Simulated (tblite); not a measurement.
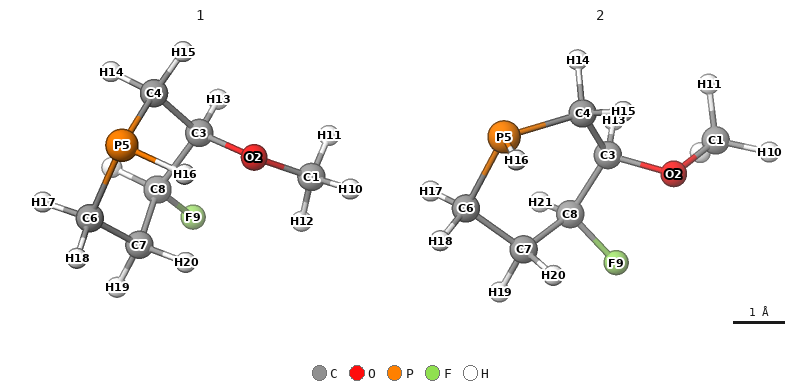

Two geometries of C6H12FOP, drawn at one scale. One is the start of a relaxation, the other its converged end. Style: ball-and-stick. Shown from a free direction.

The calculation used tblite 0.8.0, GFN2-xTB geometry optimisation, gas phase. 

**Which geometry has the lower energy?**

Structure 1 is the relaxed one. Over 118 geometry steps the energy falls by 188.9 kJ/mol. The largest move after the best rigid fit is that of H12, 1.68 Å. Largest moves by element: H 1.68 Å, F 1.37 Å, C 0.93 Å, O 0.63 Å, P 0.52 Å. Some distances before and after: C3–C8 1.451 → 1.538 Å, P5–H16 1.469 → 1.394 Å, C4–P5 1.815 → 1.863 Å, C3–C4 1.485 → 1.527 Å. Among the angles between lasting bonds that change: C4–P5–H16 111.2° → 94.7°, C6–P5–H16 107.1° → 95.5°, C4–C3–C8 120.2° → 109.2°. Groups turn about C3–C4 by about 60°, C4–P5 by about 55°, C3–C8 by about 50°. Cost: 0.8 s on 1 thread of Arm Neoverse V2, on a shared host.
